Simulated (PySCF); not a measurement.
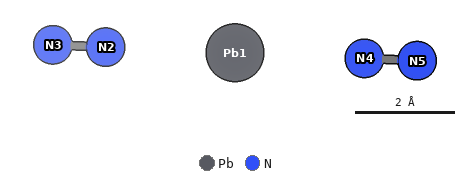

Fig. 1: The structure as given in the input (ball-and-stick view, seen at a tilt; atoms are numbered from 1 in the order of the input). Sticks mark near contacts.

## Single-point calculation, with input and output: PbN4 (charge +2)

- system: PbN4, charge +2
- method: RKS PBE0, Pb def2-SVP with ECP60, N def2-SVP; non-relativistic Hamiltonian with a scalar-relativistic core potential; density fitting (PySCF 2.14.0)

It belongs to a series of runs on one base structure; here: singlet excitations, Tamm-Dancoff PBE0.

The program's output:
```
init E= -410.772975700695
  HOMO = -0.778361887394345  LUMO = -0.541795348182301  gap/eV = 6.43730
cycle= 1 E= -410.773584411908  delta_E= -0.000609  |g|= 0.0113  |ddm|= 0.106
  HOMO = -0.781993290840138  LUMO = -0.540642232709927  gap/eV = 6.56750
cycle= 2 E= -410.773606191902  delta_E= -2.18e-05  |g|= 0.00754  |ddm|= 0.0286
  HOMO = -0.780301067625114  LUMO = -0.541251658267369  gap/eV = 6.50487
cycle= 3 E= -410.773621871398  delta_E= -1.57e-05  |g|= 0.00064  |ddm|= 0.0102
  HOMO = -0.780319213143329  LUMO = -0.54122580599129  gap/eV = 6.50606
cycle= 4 E= -410.773621860529  delta_E= 1.09e-08  |g|= 0.00068  |ddm|= 0.000759
  HOMO = -0.780299953418387  LUMO = -0.541236894431859  gap/eV = 6.50524
cycle= 5 E= -410.773621948725  delta_E= -8.82e-08  |g|= 0.000118  |ddm|= 0.000482
  HOMO = -0.78029558919266  LUMO = -0.541233486790519  gap/eV = 6.50521
cycle= 6 E= -410.773621951549  delta_E= -2.82e-09  |g|= 4.52e-06  |ddm|= 0.000104
  HOMO = -0.780296224119505  LUMO = -0.541234340891709  gap/eV = 6.50521
```

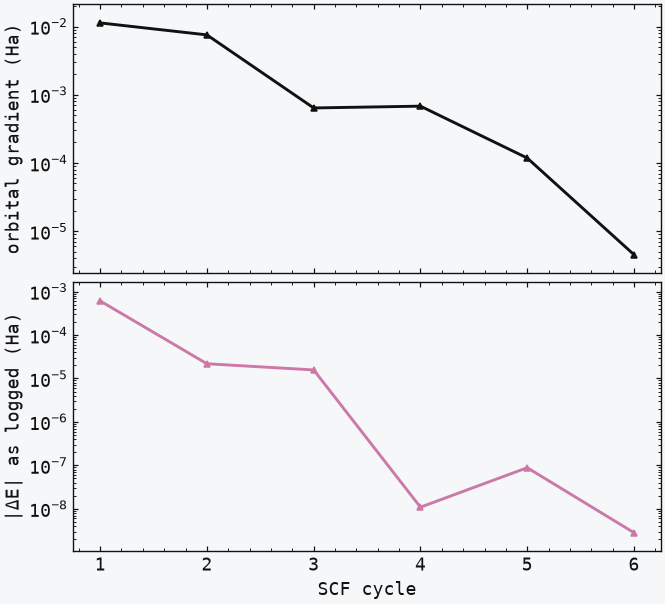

Fig. 2: Convergence of the self-consistent field: orbital gradient and size of the energy change against the SCF cycle. The residual falls almost steadily, with no more than small rises.

```
Extra cycle  E= -410.773621951551  delta_E= -2.27e-12  |g|= 1.86e-06  |ddm|= 1.25e-05
converged SCF energy = -410.773621951551
```

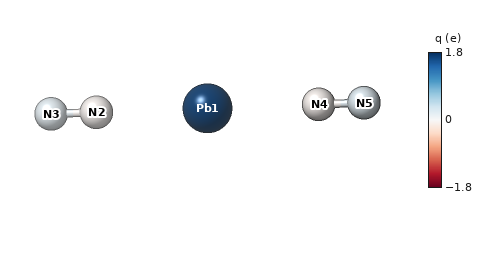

Fig. 3: Mulliken charges, as the colour of each atom (ball-and-stick view, seen at a tilt; atoms are numbered from 1 in the order of the input; Mulliken charges depend strongly on the basis). By element: Pb +1.73 and N −0.07 to +0.20 e.

The run was set up as follows.

Input file:
```python
mol = gto.M(atom='''
Pb     0.00000     0.00000    -0.00000
N     -0.00000    -0.00000     2.70447
N      0.00000     0.00000     3.80652
N     -0.00000     0.00000    -2.70447
N     -0.00000    -0.00000    -3.80652''',
    basis={'Pb': 'def2-SVP', 'N': 'def2-SVP'},
    ecp={'Pb': 'def2-SVP'},
    charge=2, spin=0)
mf = dft.RKS(mol, xc='PBE0')
mf.grids.atom_grid = (50, 194)  # f atoms: at least (60, 302), unpruned
mf = mf.density_fit()  # Pb def2-universal-JKFIT, N def2-universal-JKFIT
mf.conv_tol = 1e-08; mf.max_cycle = 55
mf.kernel(dm0)
```

The script is an equivalent of the set-up of the self-consistent field. The run itself was carried out by a driver, which started from the orbitals of the step before it where there was one and computed the further properties.

Launched with:
```bash
OMP_NUM_THREADS=2 python <driver script>
```

Key numbers:

```csv
quantity,value
outcome,converged
total energy,−410.773622 hartree
HOMO,−21.23 eV
LUMO,−14.73 eV
hardware,"2 threads of Arm Neoverse V1, 24 GiB of memory available, shared host"
wall time,8.5 s (CPU time 17 s)
peak memory,1.6 GiB
```
